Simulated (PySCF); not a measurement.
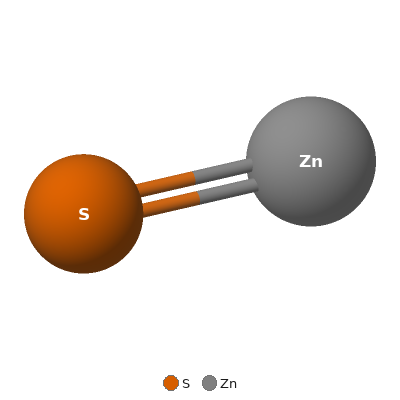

The computed structure is the end point of a GFN2-xTB optimisation. No frequency run is at hand to confirm it as a minimum. Level of theory: PBE0/pcSseg-1, gas phase (PySCF 2.14.0).

Estimate the HOMO energy (Kohn–Sham orbital).

Answer. −6.12 eV.

What is the HOMO–LUMO gap?

Answer. 2.27 eV.

Estimate the dipole moment.

Answer. 6.25 D.

The geometry is semi-empirical. Around Zn such bond lengths and angles can be off by a tenth of an ångström or more and by several degrees, and values that hang on the shape move with them.

Time and hardware: the PBE0/pcSseg-1 NMR shielding run behind this (2 atoms in its input) took 3.6 s of wall time on one thread (processor not recorded).
